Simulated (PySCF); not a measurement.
# M06-2X/def2-TZVPP (core potential) run of SrO (SMILES [O][Sr])

Aim: the vertical ionisation energy of SrO at M06-2X/def2-TZVPP (core potential), from 2 runs. 

The results are computed with PySCF 2.14.0.

3 further runs of the same task are left out: 3 set aside as unsound or not needed.

## 1. Starting point

The species is SrO (2 atoms), meant as a singlet with charge 0. SMILES: `[O][Sr]`. Geometry: relaxed at PBE0-D4/def2-TZVP.

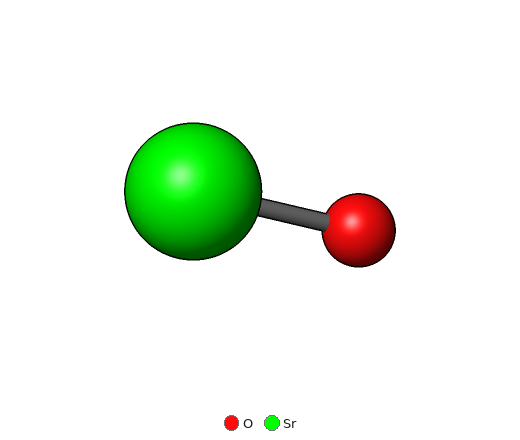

Viewed from a chosen angle; oxygen red, strontium green.

## 2. The energy at M06-2X/def2-TZVPP (core potential)

Input file run.py:

```python
from pyscf import gto, dft

mol = gto.Mole()
mol.atom = '''
O      0.000000     0.000000     0.086001
Sr     0.000000     0.000000     3.699441
'''
mol.unit = 'bohr'
mol.max_memory = 1860
mol.verbose = 3
mol.charge = 0
mol.ecp = {'Sr': 'def2-svp'}
mol.basis = 'def2-tzvpp'
mol.build()

calc0 = dft.RKS(mol)
calc0.xc = 'm06-2x'
calc0.conv_tol = 1e-10
calc0.grids.level = 5
calc0.kernel()
if not calc0.converged:
    calc0 = calc0.newton().run(calc0.mo_coeff, calc0.mo_occ)

energy = calc0.e_tot
print(f'total energy: {energy:.8f} hartree')
```

Launch:

```sh
$ OMP_NUM_THREADS=1 python run.py
```

Output:

```text
converged SCF energy = -105.830305476464
total energy: -105.83030548 hartree
```

It took 11 s on 1 thread of Arm Neoverse V1, shared host; peak memory 0.36 GiB.

## 3. The doublet cation at the same level

Input file run.py:

```python
from pyscf import gto, dft

mol = gto.M(
    atom=[
    ('O', (0.000000, 0.000000, 0.045510)),
    ('Sr', (-0.000000, -0.000000, 1.957660)),
],
    charge=1,
    max_memory=1860,
    verbose=4,
    spin=1,
    ecp={'Sr': 'def2-svp'},
    basis='def2-tzvpp',
)

calc0 = dft.UKS(mol, xc='m06-2x')
calc0.grids.level = 5
calc0.conv_tol = 1e-10
calc0.kernel()
if not calc0.converged:
    calc0 = calc0.newton().run(calc0.mo_coeff, calc0.mo_occ)

etot = calc0.e_tot
print('E(%s) = %.9f' % ('M06-2X', etot))
```

Launch:

```sh
$ OMP_NUM_THREADS=1 python run.py
```

Output:

```text
PySCF version 2.14.0

[INPUT] num. atoms = 2
[INPUT] num. electrons = 17
[INPUT] charge = 1
[INPUT] spin (= nelec alpha-beta = 2S) = 1
[INPUT] symmetry False subgroup None
[INPUT] Mole.unit = angstrom
[INPUT] Symbol           X                Y                Z      unit          X                Y                Z       unit  Magmom
[INPUT]  1 O      0.000000000000   0.000000000000   0.045510000000 AA    0.000000000000   0.000000000000   0.086001435929 Bohr   0.0
[INPUT]  2 Sr     0.000000000000   0.000000000000   1.957660000000 AA    0.000000000000   0.000000000000   3.699441245016 Bohr   0.0

nuclear repulsion = 22.1395690053605
number of shells = 25
number of NR pGTOs = 106
number of NR cGTOs = 71
basis = def2-tzvpp
ecp = {'Sr': 'def2-svp'}

[... 35 lines left out ...]
WARN: HOMO -0.591325662830784 >= LUMO -0.591325662830785
[... 46 lines left out ...]
converged SCF energy = -105.593810794864  <S^2> = 0.75551086  2S+1 = 2.0055033
E(M06-2X) = -105.593810795
```

Wall time 18 s (1 thread of Arm Neoverse V1, shared host); peak memory 0.38 GiB.

## 4. Summary of results

At M06-2X/def2-TZVPP (core potential):

```
                                          quantity          value
                         singlet SrO: total energy  -105.83031 Eh
                        singlet SrO: dipole moment         9.49 D
                          singlet SrO: HOMO energy       -5.86 eV
                          singlet SrO: LUMO energy       -1.50 eV
                        singlet SrO: HOMO–LUMO gap        4.36 eV
                      doublet cation: total energy  -105.59381 Eh
doublet cation: HOMO energy (highest over α and β)      -14.71 eV
 doublet cation: LUMO energy (lowest over α and β)       -7.19 eV
                              doublet cation: ⟨S²⟩          0.756
vertical ionisation energy (to the doublet cation)       6.435 eV
```

**Reading.** Removing an electron at fixed nuclei costs 6.44 eV (148 kcal/mol). −ε(HOMO) before ionisation, 5.86 eV, is 0.58 eV below this ionisation energy.
